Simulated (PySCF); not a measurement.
## Run report: ZrH2O2, single-point calculation

- system: ZrH2O2
- method: RKS-based PBE0, Zr def2-TZVP with ECP28, O def2-TZVP, H def2-TZVP; non-relativistic Hamiltonian with a scalar-relativistic core potential; density fitting (PySCF 2.14.0)

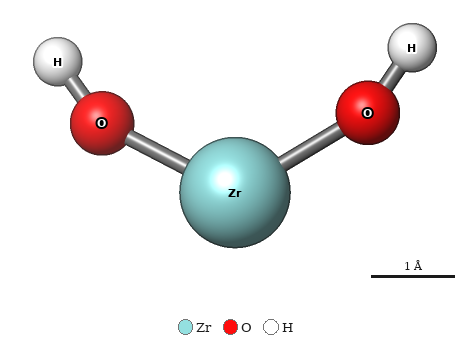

*The input geometry (ball-and-stick view, seen at a tilt). Sticks mark near contacts.*

Bond lengths as drawn: H–O 0.95 Å and O–Zr 1.89 Å.

Summary

```csv
quantity,value
outcome,converged
SCF energy,−198.640256 hartree
hardware,"4 threads of Arm Neoverse V2, 24 GiB of memory available, shared host"
wall time,3 s (CPU time 9.3 s)
peak memory,0.41 GiB
```

Input file
```python
from pyscf import gto, scf, dft
mol = gto.M(atom='''
Zr    -0.263630    -0.000000    -0.000000
O      0.650800     1.649980     0.000000
O      0.650800    -1.649980     0.000000
H      1.430090     2.201420    -0.000000
H      1.430090    -2.201420    -0.000000''',
    basis={'Zr': 'def2-TZVP', 'O': 'def2-TZVP', 'H': 'def2-TZVP'},
    ecp={'Zr': 'def2-TZVP'},
    charge=0, spin=0)
mf = dft.RKS(mol, xc='PBE0')
mf.grids.atom_grid = (50, 194)
aux = {'Zr': 'def2-universal-JKFIT', 'O': 'def2-universal-JKFIT', 'H': 'def2-universal-JKFIT'}
mf = mf.density_fit(auxbasis=aux)
mf.conv_tol = 1e-08
mf.diis_space = 10
mf.max_cycle = 60
mf.init_guess = 'minao'
mf.verbose = 4
mf.kernel()
```

The script is an equivalent of the set-up of the self-consistent field. The run itself was carried out by a driver, which started from the orbitals of the step before it where there was one and computed the further properties.

Run as:
```bash
OMP_NUM_THREADS=4 python axn.py task.json out
```

The program's output
```
init E= -193.231061585027
  HOMO = -0.439736841294191  LUMO = -0.437612274428227  gap/eV = 0.05781
cycle= 1 E= -198.14076669645  delta_E= -4.91  |g|= 1.33  |ddm|= 4.65
  HOMO = 0.00569391319028512  LUMO = 0.0408918419374922  gap/eV = 0.95778
cycle= 2 E= -197.765053432643  delta_E= 0.376  |g|= 1.83  |ddm|= 5.23
  HOMO = -0.130150222764648  LUMO = -0.0836655015884133  gap/eV = 1.26491
cycle= 3 E= -198.623156690226  delta_E= -0.858  |g|= 0.179  |ddm|= 4.76
  HOMO = -0.155472478803972  LUMO = -0.0895258590596637  gap/eV = 1.79450
cycle= 4 E= -198.625959522727  delta_E= -0.0028  |g|= 0.224  |ddm|= 0.504
  HOMO = -0.146809069716181  LUMO = -0.0682446352622676  gap/eV = 2.13785
cycle= 5 E= -198.637310401292  delta_E= -0.0114  |g|= 0.0662  |ddm|= 0.233
  HOMO = -0.154483801397518  LUMO = -0.0700723419199217  gap/eV = 2.29695
cycle= 6 E= -198.639270781477  delta_E= -0.00196  |g|= 0.0244  |ddm|= 0.162
  HOMO = -0.159272072774474  LUMO = -0.0713956117672304  gap/eV = 2.39124
cycle= 7 E= -198.639993679821  delta_E= -0.000723  |g|= 0.0124  |ddm|= 0.131
  HOMO = -0.161396269760843  LUMO = -0.0706453201492776  gap/eV = 2.46946
cycle= 8 E= -198.640247485205  delta_E= -0.000254  |g|= 0.00453  |ddm|= 0.118
  HOMO = -0.160169755448301  LUMO = -0.0699133559073797  gap/eV = 2.45600
cycle= 9 E= -198.640253329545  delta_E= -5.84e-06  |g|= 0.00193  |ddm|= 0.0178
  HOMO = -0.160541688024487  LUMO = -0.0700200323732265  gap/eV = 2.46322
cycle= 10 E= -198.640255638638  delta_E= -2.31e-06  |g|= 0.000348  |ddm|= 0.0095
  HOMO = -0.160623816421772  LUMO = -0.0700775328611499  gap/eV = 2.46389
cycle= 11 E= -198.640255678379  delta_E= -3.97e-08  |g|= 3.67e-05  |ddm|= 0.000759
  HOMO = -0.160631396322295  LUMO = -0.0700851255322648  gap/eV = 2.46389
cycle= 12 E= -198.640255679047  delta_E= -6.69e-10  |g|= 4.83e-06  |ddm|= 0.00011
  HOMO = -0.160633073193043  LUMO = -0.0700862367848186  gap/eV = 2.46390
```

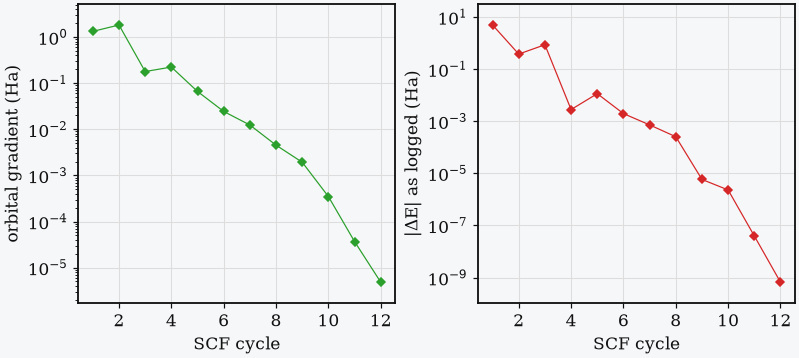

*Convergence of the self-consistent field: orbital gradient and size of the energy change against the SCF cycle.*

The residual falls almost steadily, with no more than small rises.

```
Extra cycle  E= -198.640255679048  delta_E= -3.41e-13  |g|= 4.73e-06  |ddm|= 1.4e-05
converged SCF energy = -198.640255679048
```
